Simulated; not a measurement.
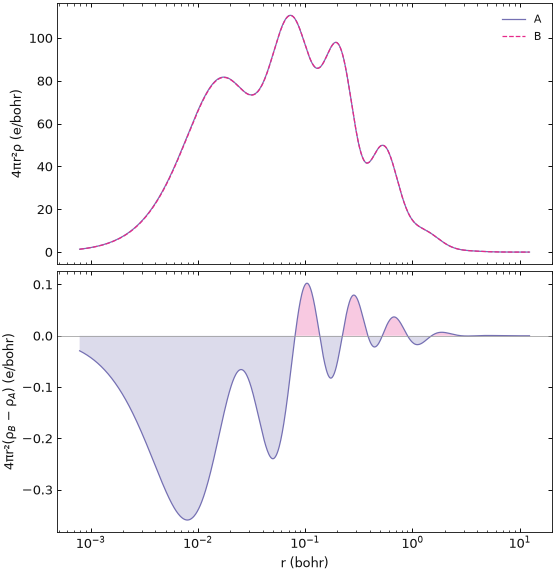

The gadolinium ion Gd⁺ in [Xe] 4f7 5d1 6s1 (open shells shared over both j by 2j + 1) was computed with two values of the speed of light (atomic units): c = 1370.36; c = 685.18. Level of theory: Dirac Kohn-Sham, PBE, spin-unpolarised, spherical densities, point nucleus. Computed with the in-house radial solver.

The plot shows both radial densities and the radial density of run B less that of run A; on the logarithmic r axis, areas aren't charges.

Q: Which run is A and which is B? Where does the charge move?

Answer: A is c = 685.18; B is c = 1370.36. B holds 0.026 electrons more than A where the difference is positive (most at r = 0.10 bohr) and 0.026 electrons fewer where it is negative (most at r = 0.0079 bohr), with no net change.

Run times: two timed runs behind this needed 0.19 s of wall time each, on one thread (processor not recorded).
